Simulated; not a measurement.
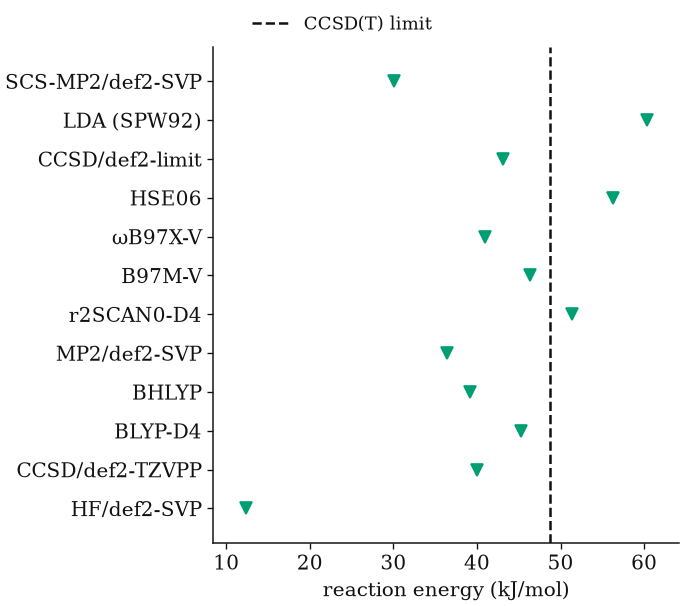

Electronic reaction energy of C₂H₆BCl (BC(C)Cl) + SiH₄O (O[SiH3]) → C₂H₉BOSi (BC(C)O[SiH3]) + HCl (Cl) (SMILES in brackets) at several levels (functionals in def2-TZVPP unless a basis is named), isolated molecules at PBE0-D4 triple-zeta geometries, minima by their frequencies, no zero-point or thermal terms. The line is frozen-core CCSD(T) at the basis limit (MP2 extrapolated from triple and quadruple zeta, plus CCSD(T) less MP2 in a smaller set). No dispersion term is added to HSE06 and BHLYP. The distance of SCS-MP2/def2-SVP, MP2/def2-SVP, CCSD/def2-TZVPP and HF/def2-SVP to the limit includes basis error.

### What range do the values span, the line included?

From 12.3 kJ/mol (HF/def2-SVP) to 60.3 kJ/mol (LDA (SPW92)).

### Which level comes closest to the line (CCSD(T) limit), and which misses most?

Closest B97M-V (46.3 kJ/mol), against 48.7 kJ/mol; farthest HF/def2-SVP (12.3 kJ/mol).

Known limits of this run: one conformer of each flexible molecule.
